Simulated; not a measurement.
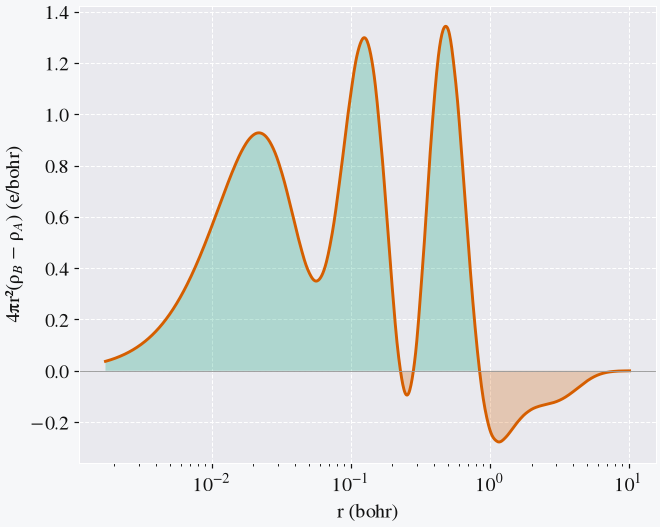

Two nuclei with the same 29 electrons, [Ar] 3d10 4s1 (high spin), were computed: Cu; Z = 29.5 with 29 electrons. Level of theory: scalar-relativistic Kohn-Sham, LDA (Slater exchange, Perdew-Wang correlation), spin-polarised, spherical densities, finite nucleus. Computed with the in-house radial solver.

The plot shows the radial density of run B less that of run A; on the logarithmic r axis, areas aren't charges.

Assign A and B and describe the change of the density.

Answer. A is Cu; B is Z = 29.5 with 29 electrons. B holds 0.58 electrons more than A where the difference is positive (most at r = 0.48 bohr) and 0.58 electrons fewer where it is negative (most at r = 1.2 bohr), with no net change. The larger nuclear charge draws every shell in.

Cost: of two timed runs behind this, the shorter took 0.12 s of wall time and the longer 0.13 s, on one thread (processor not recorded).
